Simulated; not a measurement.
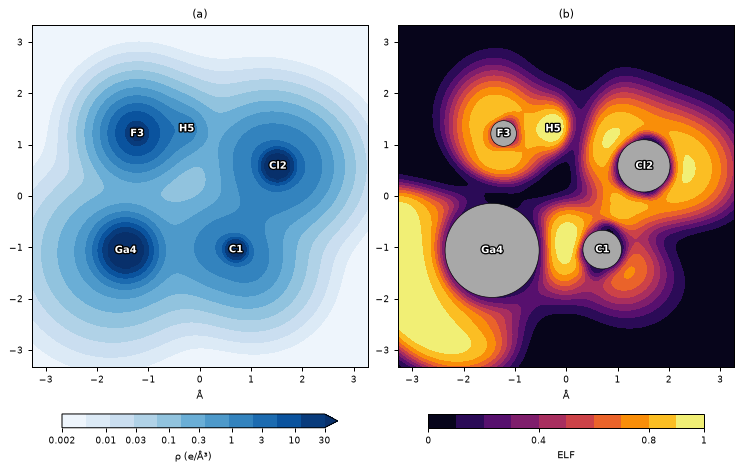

The picture shows: CH₃ClFGa. (a) total electron density; (b) ELF on the plane of atoms Cl2, C1 and Ga4. Grey discs cover the atomic cores in the ELF map.

Geometry: PBE0-D3(BJ)/def2-SVP.

Level of theory: isolated molecule in a Gaussian basis; Kohn-Sham density functional theory, functional PBE0.

```tsv
atom	x (Å)	y (Å)	z (Å)
C	1.0167	0.8076	-1.1409
Cl	-0.6729	0.2328	-0.7705
F	-0.3634	2.4670	0.8971
Ga	1.7149	2.5231	-0.0588
H	-0.7492	1.7003	0.4601
H	1.0280	0.9988	-2.2268
H	1.6677	-0.0630	-0.9564
```

Q: What do the fields say about this system?

A:
- The section cuts through C, Cl, F, Ga and H sites.
- C–Cl (1.82 Å): ρ is about 1.2 e/Å³ halfway; the ELF peaks at about 0.85 between the atoms (a covalent bond).
- C–Ga (2.15 Å): ρ is about 0.59 e/Å³ halfway; the ELF peaks at about 0.95 in the valence shell of C, 0.7 Å from its nucleus, and is about 0.60 at the midpoint.
- F–H (0.96 Å): the density is about 4.4 e/Å³ at the midpoint; the ELF climbs to about 0.95 towards the hydrogen, as it does in any bond to H; an ordinary covalent bond to hydrogen.
- The ELF also peaks beside Cl2 and F3, away from the bonds: lone-pair regions.

Cost: the run behind this (7 atoms in its input) took 7.5 s on 2 threads of Arm Neoverse V1. The command was `dft run input.yaml --threads 2 --pin off --max-ram 4350MiB --events-out events.jsonl --progress --plain --runs-dir runs`. The host was shared, and the program was a development build.
